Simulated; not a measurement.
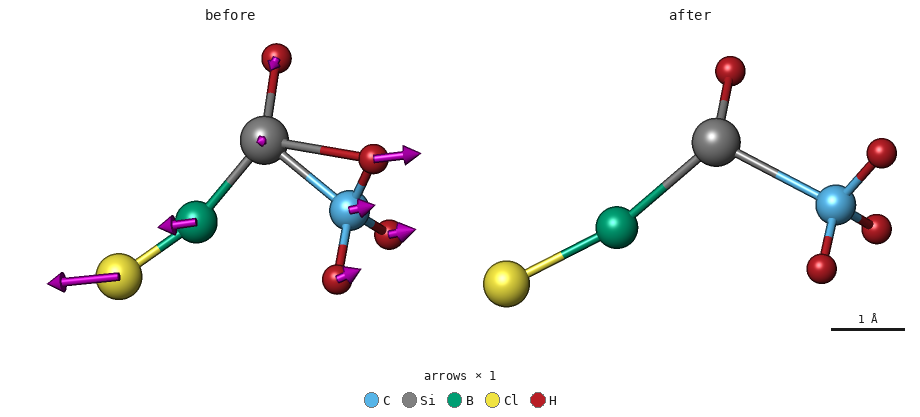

The structure of CH$_{4}$BClSi before (left) and after (right) a relaxation, at one scale. The purple arrows give the displacements, at their true length.

A ball-and-stick model, seen from a free direction.



All numbers below come from RKS PBE-D4/def2-SVP.

The input:
```yaml
crystal:
  periodic: [false, false, false]
  atoms:
    - {symbol: C, position_ang: [-0.215531, 0.797517, 0.459484]}
    - {symbol: Si, position_ang: [0.607815, -0.033180, -0.599838]}
    - {symbol: B, position_ang: [-0.272899, -1.242944, -0.486992]}
    - {symbol: Cl, position_ang: [-1.145630, -2.122234, -0.907396]}
    - {symbol: H, position_ang: [0.144204, 0.477939, 1.502418]}
    - {symbol: H, position_ang: [0.082841, 1.613619, 0.014641]}
    - {symbol: H, position_ang: [-1.385216, 0.824023, 0.477538]}
    - {symbol: H, position_ang: [2.184418, -0.314740, -0.459854]}
basis:
  gaussian: {orbitals: def2-SVP}
hamiltonian: {xc: pbe, dispersion: d4}
relax: {f_tol: 0.03, max_steps: 250}
```

Command:
```bash
dft run in.yaml --threads 2 --pin off --events-out ev --progress --plain --max-ram 4352MiB
```

> Summarise the run.

The energy falls by 1028.2 kJ/mol in 12 accepted moves (13 points after the start). Largest force component: 22 eV/Å at the start, 0.018 eV/Å at the end. The line search rejected the trial step at point 8 of the run, counted from 0. The largest move after the best rigid fit is that of Cl4, 1.07 Å. Largest moves by element: Cl 1.07 Å, H 0.67 Å, B 0.57 Å, C 0.38 Å, Si 0.13 Å. Some distances before and after: Si2–Cl4 2.745 → 3.531 Å, Si2–H6 1.834 → 2.505 Å, B3–Cl4 1.308 → 1.703 Å, Si2–B3 1.501 → 1.888 Å. Bond angles that change, for instance: C1–Si2–B3 93.9° → 114.6°, Si2–C1–H6 88.6° → 109.1°, H5–C1–H6 123.4° → 108.6°. The run took 11 s on 2 threads of Intel Xeon 6975P-C, with other jobs on the host.
